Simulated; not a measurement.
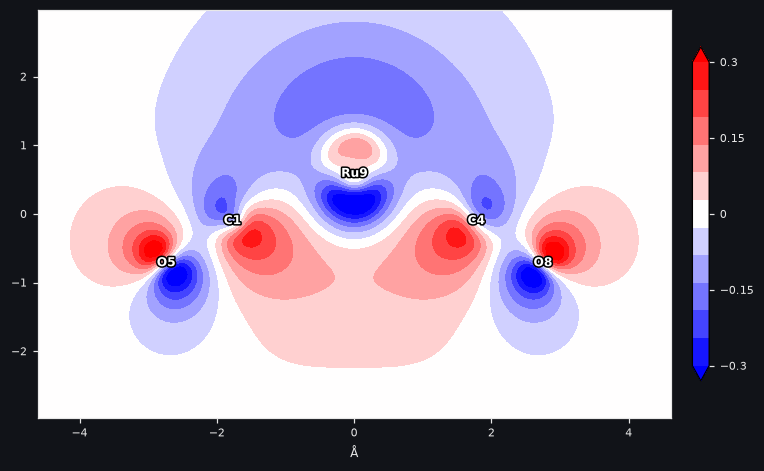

Figure 1: C$_{4}$O$_{4}$Ru (SMILES [O+]#[C][Ru-4]([C]#[O+])([C]#[O+])[C]#[O+]). The LUMO on the plane of atoms O5, C1 and Ru9 (values in Å⁻³ᐟ²; the overall sign is arbitrary).

Geometry: PBE0-D4/def2-SVP; core potentials replace the inner electrons of Ru.

The calculation used an electronic-structure code, isolated molecule in a Gaussian basis; Kohn-Sham density functional theory, functional PBE0.

```xyz
9

C     1.4647   -0.7039   -0.8432
C    -1.2580   -0.6815   -1.4039
C     0.9862    1.3797    0.9337
C    -1.2944   -0.1611    1.3267
O     2.3603   -1.3602   -1.1244
O    -1.9674   -1.0596   -2.2116
O     1.5729    2.1921    1.4761
O    -1.9022   -0.5216    2.2281
Ru   -0.0765    0.1386   -0.1066
```

Where does this orbital lie, and at what energy?

Its weight (Hirshfeld) is mainly on Ru9 (about 30 %), C2 (about 15 %), C3 (about 15 %), O6 (about 10 %), O7 (about 10 %), C1 (about 10 %) and C4 (about 10 %). Its energy is −3.30 eV.

Timing: the run behind this (9 atoms in its input) took 13 s of wall time on 2 threads of Arm Neoverse V1. The command was `dft run input.yaml --threads 2 --pin off --max-ram 6090MiB --events-out events.jsonl --progress --plain --runs-dir runs`. The host was shared with other jobs. The program was a development build.
